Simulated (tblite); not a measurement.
**Run report: C3H9Si (charge +1), geometry relaxation (part 2 of 2)**

C3H9Si, charge +1; GFN2-xTB geometry optimisation, gas phase (tblite 0.8.0). 

Geometry of the input (Å):
```
C  -0.5396  1.8089  0.1457
Si -0.0320  0.0401  -0.0233
C  1.7889  -0.4503  0.2409
C  -1.2410  -1.3718  -0.1718
H  -0.0862  2.3461  -0.6765
H  -0.2185  2.2533  1.1004
H  -1.6587  1.9297  0.0978
H  2.3159  -0.0703  -0.6528
H  1.9016  -1.5592  0.2286
H  2.1795  -0.0912  1.1949
H  -0.7564  -2.2205  -0.6837
H  -2.1419  -0.9915  -0.6343
H  -1.5203  -1.6223  0.9202
```

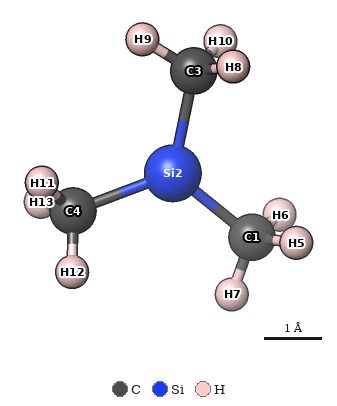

Fig. 1: The geometry at step 35 of the log (ball-and-stick view, seen at a tilt; atoms are numbered from 1 in the order of the input).

### Trajectory as extended XYZ, continued
```
13
Properties=species:S:1:pos:R:3:forces:R:3 step=25 energy=-334.76904
C    -0.5389    1.8100    0.1455    0.0050  -0.0070  -0.0020
Si   -0.0104    0.0084    0.0832    0.0340  -0.0460  -0.0040
C     1.8081   -0.4495    0.2246    0.0110   0.0040   0.0010
C    -1.2795   -1.3621   -0.1211   -0.0030   0.0020  -0.0140
H    -0.1001    2.3805   -0.6723    0.0160   0.0130  -0.0210
H    -0.2174    2.2890    1.0696    0.0100   0.0110   0.0250
H    -1.6206    1.9230    0.0771   -0.0350   0.0010   0.0050
H     2.3866   -0.0442   -0.6063   -0.0100  -0.0020   0.0130
H     1.9571   -1.5307    0.2278   -0.0010   0.0270   0.0090
H     2.2528   -0.0539    1.1384   -0.0070  -0.0060  -0.0150
H    -0.8664   -2.2103   -0.6683   -0.0140  -0.0010   0.0030
H    -2.1648   -1.0200   -0.6574   -0.0090  -0.0070   0.0050
H    -1.6151   -1.7391    0.8452    0.0040   0.0120  -0.0050
13
Properties=species:S:1:pos:R:3:forces:R:3 step=26 energy=-334.76922
C    -0.5382    1.8084    0.1464    0.0060  -0.0100  -0.0030
Si   -0.0099    0.0063    0.0855    0.0260  -0.0370  -0.0120
C     1.8096   -0.4480    0.2260    0.0060   0.0020  -0.0010
C    -1.2811   -1.3622   -0.1226   -0.0030   0.0050  -0.0090
H    -0.0987    2.3766   -0.6730    0.0100   0.0120  -0.0140
H    -0.2171    2.2899    1.0696    0.0080   0.0060   0.0190
H    -1.6200    1.9209    0.0773   -0.0290   0.0030   0.0040
H     2.3849   -0.0420   -0.6068   -0.0060   0.0000   0.0140
H     1.9602   -1.5287    0.2285    0.0020   0.0190   0.0100
H     2.2562   -0.0519    1.1387   -0.0110  -0.0030  -0.0170
H    -0.8707   -2.2115   -0.6702   -0.0100   0.0030   0.0080
H    -2.1670   -1.0194   -0.6576   -0.0020   0.0010   0.0020
H    -1.6169   -1.7374    0.8442    0.0020   0.0010  -0.0010
13
Properties=species:S:1:pos:R:3:forces:R:3 step=28 energy=-334.76933
C    -0.5376    1.8068    0.1469    0.0010  -0.0030  -0.0020
Si   -0.0089    0.0037    0.0869    0.0000   0.0000  -0.0130
C     1.8107   -0.4469    0.2269    0.0000  -0.0010  -0.0030
C    -1.2825   -1.3620   -0.1234   -0.0030   0.0020   0.0000
H    -0.0974    2.3737   -0.6738   -0.0010   0.0020   0.0030
H    -0.2166    2.2903    1.0698    0.0030  -0.0080  -0.0020
H    -1.6202    1.9196    0.0774    0.0010  -0.0010   0.0050
H     2.3833   -0.0400   -0.6067    0.0060   0.0040   0.0010
H     1.9629   -1.5269    0.2293    0.0070  -0.0010   0.0090
H     2.2581   -0.0503    1.1383   -0.0070   0.0050  -0.0020
H    -0.8739   -2.2119   -0.6712   -0.0060  -0.0020   0.0040
H    -2.1682   -1.0182   -0.6578   -0.0010   0.0060   0.0000
H    -1.6185   -1.7367    0.8434    0.0000  -0.0030   0.0010
13
Properties=species:S:1:pos:R:3:forces:R:3 step=29 energy=-334.76935
C    -0.5376    1.8065    0.1469   -0.0010  -0.0010  -0.0020
Si   -0.0087    0.0033    0.0866   -0.0050   0.0070  -0.0110
C     1.8108   -0.4469    0.2268    0.0000  -0.0010  -0.0030
C    -1.2826   -1.3619   -0.1234   -0.0030   0.0000   0.0010
H    -0.0973    2.3736   -0.6739   -0.0030   0.0000   0.0050
H    -0.2164    2.2901    1.0699    0.0020  -0.0110  -0.0050
H    -1.6204    1.9195    0.0775    0.0070  -0.0020   0.0050
H     2.3832   -0.0398   -0.6066    0.0080   0.0040  -0.0020
H     1.9632   -1.5267    0.2296    0.0080  -0.0050   0.0070
H     2.2579   -0.0501    1.1381   -0.0060   0.0070   0.0030
H    -0.8742   -2.2118   -0.6710   -0.0050  -0.0040   0.0020
H    -2.1682   -1.0178   -0.6579   -0.0020   0.0060   0.0000
H    -1.6186   -1.7369    0.8434    0.0000  -0.0010   0.0000
13
Properties=species:S:1:pos:R:3:forces:R:3 step=30 energy=-334.76939
C    -0.5375    1.8060    0.1467   -0.0030   0.0030  -0.0010
Si   -0.0084    0.0027    0.0857   -0.0110   0.0140  -0.0060
C     1.8110   -0.4469    0.2266    0.0000   0.0000  -0.0030
C    -1.2830   -1.3618   -0.1235   -0.0020  -0.0030   0.0030
H    -0.0971    2.3735   -0.6739   -0.0060  -0.0010   0.0080
H    -0.2161    2.2895    1.0699    0.0010  -0.0140  -0.0090
H    -1.6205    1.9193    0.0779    0.0140  -0.0040   0.0040
H     2.3834   -0.0393   -0.6064    0.0110   0.0020  -0.0060
H     1.9641   -1.5265    0.2304    0.0080  -0.0070   0.0040
H     2.2575   -0.0496    1.1378   -0.0040   0.0100   0.0080
H    -0.8751   -2.2120   -0.6708   -0.0050  -0.0060  -0.0030
H    -2.1684   -1.0171   -0.6579   -0.0030   0.0040   0.0010
H    -1.6187   -1.7370    0.8433   -0.0010   0.0030   0.0000
13
Properties=species:S:1:pos:R:3:forces:R:3 step=32 energy=-334.76950
C    -0.5370    1.8041    0.1463   -0.0020   0.0050   0.0000
Si   -0.0077    0.0010    0.0820   -0.0120   0.0110   0.0090
C     1.8122   -0.4462    0.2261    0.0000   0.0030   0.0010
C    -1.2849   -1.3615   -0.1245   -0.0010  -0.0080   0.0050
H    -0.0967    2.3729   -0.6735   -0.0110   0.0000   0.0040
H    -0.2146    2.2866    1.0696    0.0040  -0.0170  -0.0050
H    -1.6201    1.9179    0.0800    0.0170  -0.0050  -0.0030
H     2.3849   -0.0370   -0.6060    0.0120  -0.0090  -0.0070
H     1.9684   -1.5254    0.2340    0.0050  -0.0020  -0.0090
H     2.2563   -0.0465    1.1374   -0.0060   0.0150   0.0130
H    -0.8798   -2.2138   -0.6705   -0.0020  -0.0040  -0.0120
H    -2.1703   -1.0149   -0.6578   -0.0010   0.0000   0.0020
H    -1.6193   -1.7363    0.8430   -0.0040   0.0110   0.0020
13
Properties=species:S:1:pos:R:3:forces:R:3 step=33 energy=-334.76956
C    -0.5366    1.8032    0.1461    0.0020   0.0010   0.0000
Si   -0.0075    0.0003    0.0804   -0.0040   0.0000   0.0120
C     1.8129   -0.4456    0.2260    0.0000   0.0050   0.0040
C    -1.2860   -1.3615   -0.1252    0.0010  -0.0070   0.0030
H    -0.0967    2.3724   -0.6732   -0.0110   0.0040  -0.0020
H    -0.2137    2.2848    1.0693    0.0080  -0.0140   0.0030
H    -1.6195    1.9169    0.0811    0.0080  -0.0030  -0.0060
H     2.3860   -0.0359   -0.6060    0.0080  -0.0150  -0.0020
H     1.9709   -1.5247    0.2357    0.0020   0.0050  -0.0140
H     2.2558   -0.0445    1.1376   -0.0090   0.0150   0.0080
H    -0.8827   -2.2150   -0.6708   -0.0010   0.0010  -0.0130
H    -2.1717   -1.0141   -0.6577    0.0020  -0.0020   0.0030
H    -1.6198   -1.7353    0.8428   -0.0050   0.0110   0.0050
13
Properties=species:S:1:pos:R:3:forces:R:3 step=34 energy=-334.76961
C    -0.5363    1.8024    0.1459    0.0050  -0.0040   0.0000
Si   -0.0075   -0.0004    0.0793    0.0040  -0.0120   0.0110
C     1.8136   -0.4449    0.2260    0.0000   0.0050   0.0050
C    -1.2869   -1.3617   -0.1259    0.0020  -0.0030   0.0010
H    -0.0969    2.3721   -0.6730   -0.0090   0.0070  -0.0070
H    -0.2128    2.2830    1.0692    0.0100  -0.0090   0.0100
H    -1.6189    1.9160    0.0819   -0.0030   0.0000  -0.0080
H     2.3871   -0.0352   -0.6060    0.0040  -0.0170   0.0040
H     1.9731   -1.5240    0.2369   -0.0010   0.0110  -0.0140
H     2.2552   -0.0425    1.1379   -0.0110   0.0120   0.0010
H    -0.8853   -2.2161   -0.6714   -0.0010   0.0050  -0.0110
H    -2.1729   -1.0134   -0.6575    0.0050  -0.0030   0.0030
H    -1.6203   -1.7342    0.8427   -0.0060   0.0090   0.0060
13
Properties=species:S:1:pos:R:3:forces:R:3 step=35 energy=-334.76968
C    -0.5358    1.8013    0.1458    0.0080  -0.0090   0.0000
Si   -0.0074   -0.0014    0.0782    0.0120  -0.0210   0.0070
C     1.8144   -0.4441    0.2261    0.0000   0.0050   0.0050
C    -1.2879   -1.3619   -0.1264    0.0030   0.0020  -0.0010
H    -0.0973    2.3718   -0.6729   -0.0050   0.0080  -0.0110
H    -0.2115    2.2806    1.0692    0.0120  -0.0030   0.0150
H    -1.6181    1.9149    0.0826   -0.0130   0.0010  -0.0080
H     2.3884   -0.0349   -0.6060   -0.0010  -0.0160   0.0090
H     1.9757   -1.5230    0.2380   -0.0040   0.0150  -0.0120
H     2.2543   -0.0398    1.1383   -0.0120   0.0080  -0.0070
H    -0.8883   -2.2173   -0.6723    0.0000   0.0090  -0.0060
H    -2.1740   -1.0125   -0.6573    0.0070  -0.0030   0.0020
H    -1.6212   -1.7329    0.8428   -0.0060   0.0040   0.0070
13
Properties=species:S:1:pos:R:3:forces:R:3 step=37 energy=-334.76980
C    -0.5345    1.7986    0.1453    0.0040  -0.0070   0.0000
Si   -0.0068   -0.0044    0.0764    0.0110  -0.0120  -0.0040
C     1.8158   -0.4423    0.2263    0.0010   0.0020   0.0020
C    -1.2900   -1.3624   -0.1270    0.0020   0.0060  -0.0010
H    -0.0986    2.3714   -0.6732    0.0020   0.0020  -0.0050
H    -0.2081    2.2749    1.0696    0.0060   0.0020   0.0070
H    -1.6170    1.9127    0.0837   -0.0120   0.0000  -0.0010
H     2.3910   -0.0348   -0.6056   -0.0040  -0.0030   0.0060
H     1.9812   -1.5204    0.2396   -0.0070   0.0070   0.0000
H     2.2512   -0.0334    1.1386   -0.0030   0.0010  -0.0070
H    -0.8941   -2.2186   -0.6742    0.0000   0.0080   0.0020
H    -2.1755   -1.0098   -0.6568    0.0030  -0.0030   0.0000
H    -1.6234   -1.7306    0.8432   -0.0030  -0.0040   0.0010
13
Properties=species:S:1:pos:R:3:forces:R:3 step=38 energy=-334.76982
C    -0.5343    1.7981    0.1452    0.0010  -0.0020   0.0010
Si   -0.0065   -0.0050    0.0761    0.0040  -0.0010  -0.0040
C     1.8159   -0.4421    0.2263    0.0010   0.0010   0.0000
C    -1.2902   -1.3623   -0.1269    0.0010   0.0040   0.0000
H    -0.0988    2.3713   -0.6734    0.0010  -0.0020  -0.0010
H    -0.2075    2.2741    1.0698    0.0040   0.0000   0.0010
H    -1.6170    1.9125    0.0837   -0.0030  -0.0020   0.0010
H     2.3912   -0.0348   -0.6054   -0.0010   0.0000   0.0000
H     1.9817   -1.5200    0.2397   -0.0060   0.0020   0.0020
H     2.2505   -0.0326    1.1384    0.0010   0.0010  -0.0020
H    -0.8946   -2.2183   -0.6743    0.0010   0.0040   0.0020
H    -2.1753   -1.0092   -0.6568    0.0000  -0.0020   0.0000
H    -1.6239   -1.7307    0.8433   -0.0020  -0.0030  -0.0010
13
Properties=species:S:1:pos:R:3:forces:R:3 step=39 energy=-334.73088
C    -0.5340    1.7987    0.1543   -0.1000   0.5870   0.0470
Si   -0.0074   -0.0043    0.0749    0.0170   0.0390  -0.0020
C     1.8159   -0.4417    0.2138    0.2850  -0.0340   0.0080
C    -1.2891   -1.3644   -0.1217    0.0010  -0.0020   0.0010
H     0.0915    2.4305   -0.5224   -0.5000  -0.3980   0.5190
H    -0.4103    2.2007    1.1888   -0.1210  -0.2170  -0.7750
H    -1.6020    1.9285   -0.1373    0.7210   0.0030   0.2110
H     2.3586   -0.1671   -0.7053   -0.1590  -0.1110   0.3330
H     1.9684   -1.5196    0.3786   -0.0070   0.3400  -0.0470
H     2.2972    0.0992    1.0448   -0.1340  -0.2020  -0.2960
H    -0.8895   -2.2248   -0.6596   -0.0010   0.0030   0.0020
H    -2.1724   -1.0178   -0.6587    0.0020  -0.0030   0.0010
H    -1.6267   -1.7245    0.8502   -0.0030  -0.0040  -0.0030
13
Properties=species:S:1:pos:R:3:forces:R:3 step=41 energy=-334.76793
C    -0.5355    1.8083    0.1551    0.0620  -0.2670  -0.0160
Si   -0.0063   -0.0009    0.0750    0.0010   0.0170  -0.0010
C     1.8201   -0.4420    0.2138   -0.1390   0.0340  -0.0080
C    -1.2889   -1.3642   -0.1217    0.0290   0.0380   0.0060
H     0.0769    2.4206   -0.5076   -0.0540   0.0460   0.0380
H    -0.4141    2.1959    1.1668   -0.0300   0.0580  -0.0470
H    -1.5813    1.9299   -0.1310    0.0480   0.0720   0.0240
H     2.3549   -0.1703   -0.6962    0.0240  -0.0150   0.0180
H     1.9688   -1.5102    0.3773    0.0230   0.0240   0.0010
H     2.2942    0.0935    1.0367    0.0270  -0.0180  -0.0150
H    -0.8895   -2.2247   -0.6596    0.0050   0.0110   0.0030
H    -2.1724   -1.0179   -0.6587    0.0030  -0.0010   0.0010
H    -1.6268   -1.7246    0.8502    0.0020   0.0020  -0.0030
13
Properties=species:S:1:pos:R:3:forces:R:3 step=42 energy=-334.76946
C    -0.5346    1.8048    0.1549    0.0440  -0.1720  -0.0090
Si   -0.0062   -0.0004    0.0750   -0.0090  -0.0420  -0.0060
C     1.8183   -0.4415    0.2137   -0.0870   0.0230  -0.0050
C    -1.2885   -1.3636   -0.1216    0.0160   0.0230   0.0030
H     0.0749    2.4206   -0.5059   -0.0220   0.0470   0.0110
H    -0.4149    2.1965    1.1645   -0.0180   0.0490  -0.0080
H    -1.5790    1.9312   -0.1302    0.0040   0.0530   0.0090
H     2.3550   -0.1708   -0.6953    0.0190  -0.0080   0.0050
H     1.9692   -1.5091    0.3773    0.0120   0.0100   0.0020
H     2.2944    0.0928    1.0358    0.0230  -0.0070  -0.0040
H    -0.8894   -2.2245   -0.6595    0.0050   0.0170   0.0060
H    -2.1723   -1.0179   -0.6587    0.0080   0.0000   0.0030
H    -1.6268   -1.7246    0.8501    0.0060   0.0060  -0.0070
13
Properties=species:S:1:pos:R:3:forces:R:3 step=43 energy=-334.77040
C    -0.5331    1.7993    0.1547    0.0010  -0.0030   0.0010
Si   -0.0064   -0.0014    0.0748   -0.0100  -0.0670  -0.0070
C     1.8154   -0.4408    0.2135    0.0070  -0.0010   0.0000
C    -1.2878   -1.3627   -0.1214   -0.0110  -0.0100  -0.0010
H     0.0729    2.4214   -0.5042   -0.0040   0.0170   0.0010
H    -0.4158    2.1978    1.1623   -0.0050   0.0160   0.0020
H    -1.5771    1.9332   -0.1294   -0.0070   0.0180   0.0010
H     2.3554   -0.1713   -0.6943    0.0030  -0.0030   0.0010
H     1.9697   -1.5079    0.3772   -0.0020   0.0040   0.0020
H     2.2950    0.0921    1.0350    0.0060   0.0010  -0.0020
H    -0.8892   -2.2239   -0.6593    0.0070   0.0160   0.0050
H    -2.1721   -1.0179   -0.6585    0.0080   0.0040   0.0030
H    -1.6266   -1.7244    0.8499    0.0070   0.0080  -0.0050
13
Properties=species:S:1:pos:R:3:forces:R:3 step=45 energy=-334.77053
C    -0.5329    1.7985    0.1546   -0.0030   0.0030   0.0000
Si   -0.0068   -0.0038    0.0746    0.0010   0.0010   0.0000
C     1.8155   -0.4407    0.2135    0.0090  -0.0030   0.0000
C    -1.2883   -1.3631   -0.1215   -0.0080  -0.0090  -0.0010
H     0.0724    2.4221   -0.5039   -0.0030   0.0010   0.0030
H    -0.4162    2.1986    1.1620   -0.0020   0.0030  -0.0020
H    -1.5770    1.9342   -0.1292    0.0000   0.0070   0.0010
H     2.3556   -0.1715   -0.6942    0.0030  -0.0010  -0.0030
H     1.9697   -1.5076    0.3773    0.0030  -0.0040   0.0030
H     2.2953    0.0920    1.0348    0.0020   0.0030   0.0000
H    -0.8889   -2.2233   -0.6592    0.0060  -0.0040  -0.0040
H    -2.1718   -1.0177   -0.6585   -0.0050   0.0050  -0.0040
H    -1.6264   -1.7241    0.8498   -0.0020  -0.0020   0.0070
13
Properties=species:S:1:pos:R:3:forces:R:3 step=46 energy=-334.77054
C    -0.5330    1.7985    0.1546   -0.0020   0.0010   0.0000
Si   -0.0068   -0.0040    0.0745    0.0010   0.0060   0.0000
C     1.8156   -0.4408    0.2135    0.0040  -0.0020   0.0000
C    -1.2885   -1.3633   -0.1215   -0.0040  -0.0050  -0.0010
H     0.0723    2.4222   -0.5038   -0.0020   0.0010   0.0030
H    -0.4163    2.1987    1.1619   -0.0020   0.0020  -0.0020
H    -1.5770    1.9344   -0.1291    0.0000   0.0060   0.0010
H     2.3557   -0.1716   -0.6942    0.0030  -0.0020  -0.0030
H     1.9698   -1.5077    0.3774    0.0040  -0.0040   0.0030
H     2.2953    0.0921    1.0348    0.0020   0.0030   0.0000
H    -0.8888   -2.2233   -0.6592    0.0040  -0.0050  -0.0040
H    -2.1719   -1.0176   -0.6585   -0.0050   0.0030  -0.0030
H    -1.6264   -1.7241    0.8499   -0.0030  -0.0030   0.0060
```

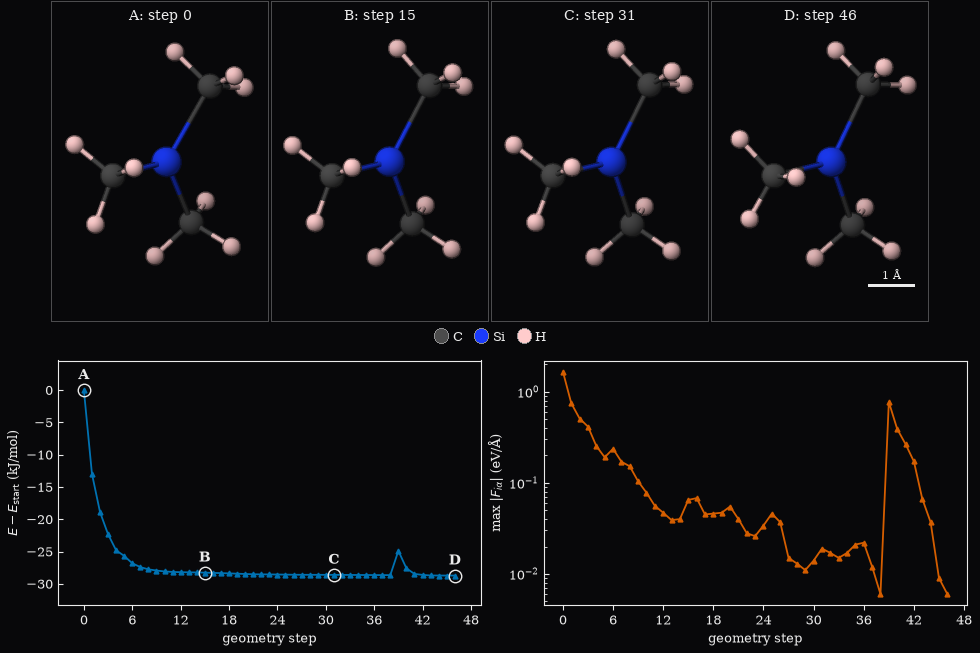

Fig. 2: Frames of the relaxation (ball-and-stick view, seen at a tilt) above the curves, on which the letters mark them (steps are counted from 0).

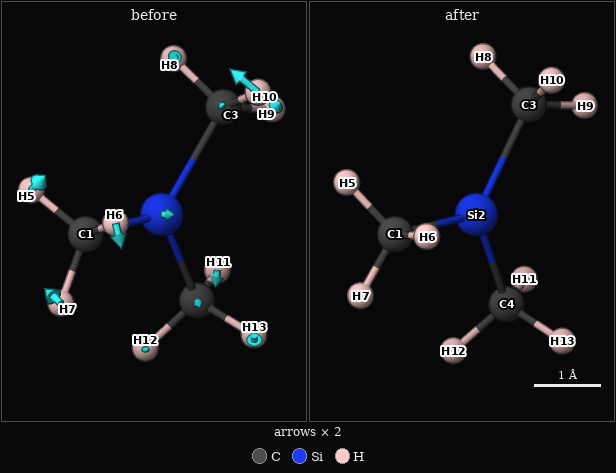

Fig. 3: Before (left) and after (right) the relaxation, at one scale (ball-and-stick view, seen at a tilt). The teal arrows give the displacements, magnified 2 times. H10 moves most after the best rigid fit: 0.29 Å. By element the largest moves are H 0.29 Å, Si 0.11 Å, C 0.08 Å. Among the contacts that change: C4–H13 1.155 → 1.090 Å, C1–H7 1.127 → 1.090 Å, C1–Si2 1.848 → 1.879 Å, Si2–C3 1.904 → 1.879 Å. Among the angles that change: H8–C3–H10 115.0° → 106.8°, H11–C4–H12 116.0° → 107.7°, Si2–C4–H13 104.2° → 111.0°. The energy falls by 28.7 kJ/mol in 46 geometry steps. Largest force component: 1.7 eV/Å at the start, 0.006 eV/Å at the end. (Atoms are counted from 1 in the order of the input.)

### Summary

```tsv
quantity	value
outcome	converged
total energy	−334.7705 eV
hardware	1 CPU thread, shared host
peak memory	0.19 GiB
```

Run time: the GFN2-xTB geometry optimisation behind this (13 atoms in its input) took 0.12 s on one thread of Arm Neoverse V2. The machine was shared with other jobs.
